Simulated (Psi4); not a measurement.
# Run report: CH5Si, single-point calculation

CH5Si, multiplicity 2, SMILES C[SiH2], computed with wB97X-D/def2-SVP, UKS (Psi4 1.11).

The geometry comes from this level: PBE0-D4/def2-TZVP.

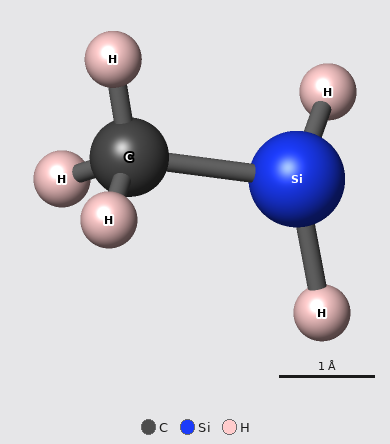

The structure as given in the input (ball-and-stick view, seen at a tilt). Bond lengths as drawn: C–H 1.09 Å, C–Si 1.87 Å and H–Si 1.49 Å.

## Results in brief

| quantity | value |
| --- | --- |
| outcome | converged |
| total energy | −330.415794 hartree |
| dispersion energy | −0.001309 hartree |
| basis functions | 57 |
| ⟨S²⟩ | 0.752 |
| dipole moment | 0.86 D |
| hardware | 1 thread of INTEL XEON PLATINUM @ 2.30GHz (Emerald Rapids), 24 GiB of memory available, shared host |
| wall time | 4.2 s |
| peak memory | 0.45 GiB |

## Input (calc.py)
```python
import psi4

psi4.set_memory('1600 MB')
psi4.set_num_threads(1)
psi4.set_output_file('run.log', False)

mol = psi4.geometry("""
0 2
C     -0.122600    -0.803200     0.095200
Si     0.176200     1.034800     0.314000
H     -0.204800    -1.054900    -0.966600
H      0.699200    -1.383300     0.519500
H     -1.047100    -1.107700     0.589500
H     -0.951500     1.846400    -0.225700
H      1.450600     1.468000    -0.326000
symmetry c1
""")

psi4.set_options({
    'basis': 'def2-SVP',
    'reference': 'uks',
    'scf_type': 'df',
    'guess': 'sad',
})

e, wfn = psi4.energy("wb97x-d", molecule=mol, return_wfn=True)
print(f'total energy {e:.8f} hartree = {e * 27.211386:.5f} eV')
for k, v in sorted(psi4.core.scalar_variables().items()):
    print(f'{k:45s} {v:18.10f}')
```

Launch command:
```bash
python calc.py
```

## The program's output
```
h
    h
    h

    -----------------------------------------------------------------------

    Memory:     1.5 GiB
    Threads:    1
                ecpint, einsums, f̶o̶r̶t̶e̶, gauxc, gcp, g̶d̶m̶a̶, geometric, g̶p̶u̶_̶d̶f̶c̶c̶,
                i̶n̶t̶e̶g̶r̶a̶t̶o̶r̶x̶x̶, i̶p̶i̶, libefp, m̶d̶i̶, m̶p̶2̶d̶, m̶r̶c̶c̶, ooo,
                o̶p̶e̶n̶f̶e̶r̶m̶i̶o̶n̶p̶s̶i̶4̶, pcmsolver, p̶s̶i̶4̶f̶o̶c̶k̶c̶i̶, p̶s̶i̶x̶a̶s̶,
                p̶y̶e̶i̶n̶s̶u̶m̶s̶, r̶e̶s̶p̶, s̶i̶m̶i̶n̶t̶, s̶n̶s̶m̶p̶2̶,
                v̶2̶r̶d̶m̶_̶c̶a̶s̶s̶c̶f̶

   => Loading Basis Set <=

    Name: DEF2-SVP
    Role: ORBITAL
    Keyword: BASIS

   => WB97X-D: Empirical Dispersion <=

    Chai and Head-Gordon Dispersion Correction

        s6 =       1.000000

         ---------------------------------------------------------
                                   SCF
                              UKS Reference
                        1 Threads,   1525 MiB Core
         ---------------------------------------------------------

  ==> Geometry <==

    Molecular point group: c1
    Full point group: C1

    Geometry (in Angstrom), charge = 0, multiplicity = 2:

       Center              X                  Y                   Z               Mass
    ------------   -----------------  -----------------  -----------------  -----------------
         C           -0.198224469615    -1.227022422544    -0.116161320857    12.000000000000
         SI           0.100575530385     0.610977577456     0.102638679143    27.976926534650
         H           -0.280424469615    -1.478722422544    -1.177961320857     1.007825032230
         H            0.623575530385    -1.807122422544     0.308138679143     1.007825032230
         H           -1.122724469615    -1.531522422544     0.378138679143     1.007825032230
         H           -1.027124469615     1.422577577456    -0.437061320857     1.007825032230
         H            1.374975530385     1.044177577456    -0.537361320857     1.007825032230

  Running in c1 symmetry.

  Rotational constants: A =      2.43780  B =      0.39214  C =      0.37297 [cm^-1]
  Rotational constants: A =  73083.40454  B =  11756.09873  C =  11181.40583 [MHz]
  Nuclear repulsion =   55.683077117445883

  Charge       = 0
  Multiplicity = 2
  Electrons    = 25
  Nalpha       = 13
  Nbeta        = 12

  ==> Algorithm <==

  SCF Algorithm Type is DF.
  DIIS enabled.
  MOM disabled.
  Fractional occupation disabled.
  Guess Type is SAD.
  Energy threshold   = 1.00e-06
  Density threshold  = 1.00e-06
  Integral threshold = 1.00e-12

  ==> Primary Basis <==

  Basis Set: DEF2-SVP
    Blend: DEF2-SVP
    Number of shells: 29
    Number of basis functions: 57
    Number of Cartesian functions: 59
    Spherical Harmonics?: true
    Max angular momentum: 2

  ==> DFT Potential <==

   => LibXC <=

    Version 7.1.2

   => Composite Functional: WB97X-D <=

    wB97X-D Hyb-GGA Exchange-Correlation Functional

    Deriv               =              1
    GGA                 =           TRUE
    Meta                =          FALSE

    Exchange Hybrid     =           TRUE
    MP2 Hybrid          =          FALSE

   => Exchange-Correlation Functionals <=

    1.0000   wB97X-D range-separated functional

   => Exact (HF) Exchange <=

    0.7780            HF,LR [omega = 0.2000]
    0.2220               HF

   => LibXC Density Thresholds  <==

    XC_HYB_GGA_XC_WB97X_D:  1.00E-14

   => Molecular Quadrature <=

    Radial Scheme          =       TREUTLER
    Pruning Scheme         =           NONE
    Nuclear Scheme         =       TREUTLER

    Blocking Scheme        =         OCTREE
    BS radius alpha        =              1
    Pruning alpha          =              1
    Radial Points          =             75
    Spherical Points       =            302
    Total Points           =         151998
    Total Blocks           =           1196
    Max Points             =            256
    Max Functions          =             57
    Weights Tolerance      =       1.00E-15

   => Loading Basis Set <=

    Name: (DEF2-SVP AUX)
    Role: JKFIT
    Keyword: DF_BASIS_SCF

  ==> Integral Setup <==

  DFHelper Memory: AOs need 0.023 GiB; user supplied 0.893 GiB.
  SCF_SUBTYPE=INCORE selected. In-core MEM_DF algorithm will be used.
  Using in-core AOs.

  ==> MemDFJK: Density-Fitted J/K Matrices <==

    J tasked:                   Yes
    K tasked:                   Yes
    wK tasked:                  Yes
    Omega:                2.000E-01
    Memory [MiB]:               913
    Algorithm:                 Core
    Schwarz Cutoff:           1E-12
    Mask sparsity (%):       0.0616
    Fitting Condition:        1E-10

   => Auxiliary Basis Set <=

  Basis Set: (DEF2-SVP AUX)
    Blend: DEF2-UNIVERSAL-JKFIT
    Number of shells: 93
    Number of basis functions: 293
    Number of Cartesian functions: 344
    Spherical Harmonics?: true
    Max angular momentum: 4

  Cached 100.0% of DFT collocation blocks in 0.225 [GiB].

  Minimum eigenvalue in the overlap matrix is 1.2177365712E-02.
  Reciprocal condition number of the overlap matrix is 2.3333394966E-03.
    Using symmetric orthogonalization.

  ==> Pre-Iterations <==

  SCF Guess: Superposition of Atomic Densities via on-the-fly atomic UHF (no occupation information).

   -------------------------
    Irrep   Nso     Nmo
   -------------------------
     A         57      57
   -------------------------
    Total      57      57
   -------------------------

  ==> Iterations <==

                           Total Energy        Delta E     RMS |[F,P]|

   @DF-UKS iter SAD:  -329.84101397961405   -3.29841e+02   0.00000e+00
   @DF-UKS iter   1:  -330.30499760032768   -4.63984e-01   7.87623e-03 DIIS/ADIIS
   @DF-UKS iter   2:  -330.34761364292768   -4.26160e-02   6.17203e-03 DIIS/ADIIS
   @DF-UKS iter   3:  -330.41533600709852   -6.77224e-02   3.47426e-04 DIIS/ADIIS
   @DF-UKS iter   4:  -330.41575644589324   -4.20439e-04   8.45668e-05 DIIS
   @DF-UKS iter   5:  -330.41579086126245   -3.44154e-05   2.30704e-05 DIIS
   @DF-UKS iter   6:  -330.41579366917802   -2.80792e-06   5.95773e-06 DIIS
   @DF-UKS iter   7:  -330.41579399797433   -3.28796e-07   1.53400e-06 DIIS
   @DF-UKS iter   8:  -330.41579402089678   -2.29224e-08   5.17177e-07 DIIS
  Energy and wave function converged.

  ==> Post-Iterations <==

   Electrons on quadrature grid:
      Nalpha   =   12.9999988351 ; deviation = -1.165e-06
      Nbeta    =   12.0000024421 ; deviation = 2.442e-06
      Ntotal   =   25.0000012772 ; deviation = 1.277e-06

   @Spin Contamination Metric:   1.529141072E-03
   @S^2 Expected:                7.500000000E-01
   @S^2 Observed:                7.515291411E-01
   @S   Expected:                5.000000000E-01
   @S   Observed:                5.000000000E-01

    Orbital Energies [Eh]
    ---------------------

    Alpha Occupied:

       1A    -66.257131     2A    -10.291672     3A     -5.393514
       4A     -3.744831     5A     -3.739665     6A     -3.739315
       7A     -0.798294     8A     -0.602869     9A     -0.501703
      10A     -0.499419    11A     -0.419819    12A     -0.414766
      13A     -0.278859

    Alpha Virtual:

      14A      0.112342    15A      0.141065    16A      0.158190
      17A      0.194729    18A      0.204677    19A      0.205328
      20A      0.273848    21A      0.397490    22A      0.441329
      23A      0.453387    24A      0.458456    25A      0.484280
      26A      0.595627    27A      0.618462    28A      0.625832
      29A      0.678504    30A      0.679083    31A      0.708713
      32A      0.752512    33A      0.760862    34A      0.771567
      35A      0.927791    36A      0.984295    37A      0.984833
      38A      1.303698    39A      1.318336    40A      1.549620
      41A      1.614145    42A      1.655495    43A      1.675562
      44A      1.783185    45A      1.835297    46A      1.842767
      47A      1.924930    48A      2.048379    49A      2.052245
      50A      2.117803    51A      2.268456    52A      2.341084
      53A      2.514931    54A      2.526610    55A      2.776922
      56A      2.996028    57A      2.999501

    Beta Occupied:

       1A    -66.253847     2A    -10.291277     3A     -5.390016
       4A     -3.737391     5A     -3.737083     6A     -3.735347
       7A     -0.794411     8A     -0.580063     9A     -0.499978
      10A     -0.492640    11A     -0.413185    12A     -0.408691

    Beta Virtual:

      13A     -0.030661    14A      0.118619    15A      0.155899
      16A      0.167678    17A      0.201164    18A      0.206040
      19A      0.206791    20A      0.277392    21A      0.398250
      22A      0.449970    23A      0.472235    24A      0.473998
      25A      0.509597    26A      0.605266    27A      0.634747
      28A      0.639563    29A      0.690898    30A      0.695360
      31A      0.723248    32A      0.753908    33A      0.761485
      34A      0.777921    35A      0.931300    36A      0.994719
      37A      0.994755    38A      1.305302    39A      1.323213
      40A      1.554717    41A      1.615508    42A      1.662387
      43A      1.681095    44A      1.788425    45A      1.837139
      46A      1.844295    47A      1.926837    48A      2.051456
      49A      2.054130    50A      2.122736    51A      2.275298
      52A      2.343492    53A      2.515897    54A      2.528667
      55A      2.778533    56A      2.997567    57A      3.000269

    Final Occupation by Irrep:
              A
    DOCC [    12 ]
    SOCC [     1 ]
    NA   [    13 ]
    NB   [    12 ]

  @DF-UKS Final Energy:  -330.41579402089678

   => Energetics <=

    Nuclear Repulsion Energy =             55.6830771174458832
    One-Electron Energy =                -565.5374903957736024
    Two-Electron Energy =                 199.4186522555033036
    DFT Exchange-Correlation Energy =     -19.9787242045000433
    Empirical Dispersion Energy =          -0.0013087935723179
    VV10 Nonlocal Energy =                  0.0000000000000000
    Total Energy =                       -330.4157940208967830

  UHF NO Occupations:
  HONO-2 :   11  A 1.9999147
  HONO-1 :   12  A 1.9994377
  HONO-0 :   13  A 1.0000000
  LUNO+0 :   14  A 0.0005623
  LUNO+1 :   15  A 0.0000853
  LUNO+2 :   16  A 0.0000773
  LUNO+3 :   17  A 0.0000354

Computation Completed

Properties will be evaluated at   0.000000,   0.000000,   0.000000 [a0]

Properties computed using the SCF density matrix

 Multipole Moments:

 ------------------------------------------------------------------------------------
     Multipole            Electronic (a.u.)      Nuclear  (a.u.)        Total (a.u.)
 ------------------------------------------------------------------------------------

 L = 1.  Multiply by 2.5417464519 to convert [e a0] to [Debye]
 Dipole X            :          0.3490173           -0.4025339           -0.0535166
 Dipole Y            :          1.8591234           -2.1903070           -0.3311837
 Dipole Z            :          1.3366311           -1.3721925           -0.0355615
 Magnitude           :                                                    0.3373593

 ------------------------------------------------------------------------------------

	total time  =          3 seconds =       0.05 minutes
```

## Standard output
```
total energy -330.41579402 hartree = -8991.07171 eV
CURRENT ENERGY                                   -330.4157940209
CURRENT REFERENCE ENERGY                         -330.4157940209
DD SOLVATION ENERGY                                 0.0000000000
DFT FUNCTIONAL TOTAL ENERGY                      -330.4144852273
DFT TOTAL ENERGY                                 -330.4157940209
DFT VV10 ENERGY                                     0.0000000000
DFT XC ENERGY                                     -19.9787242045
DISPERSION CORRECTION ENERGY                       -0.0013087936
GRID ELECTRONS ALPHA                               12.9999988351
GRID ELECTRONS BETA                                12.0000024421
GRID ELECTRONS TOTAL                               25.0000012772
NUCLEAR REPULSION ENERGY                           55.6830771174
ONE-ELECTRON ENERGY                              -565.5374903958
PCM POLARIZATION ENERGY                             0.0000000000
PE ENERGY                                           0.0000000000
SCF ITERATION ENERGY                             -330.4157940209
SCF ITERATIONS                                      8.0000000000
SCF TOTAL ENERGY                                 -330.4157940209
TWO-ELECTRON ENERGY                               199.4186522555
WB97X-D DISPERSION CORRECTION ENERGY               -0.0013087936
XC GRID RADIAL POINTS                              75.0000000000
XC GRID SPHERICAL POINTS                          302.0000000000
XC GRID TOTAL POINTS                           151998.0000000000
```
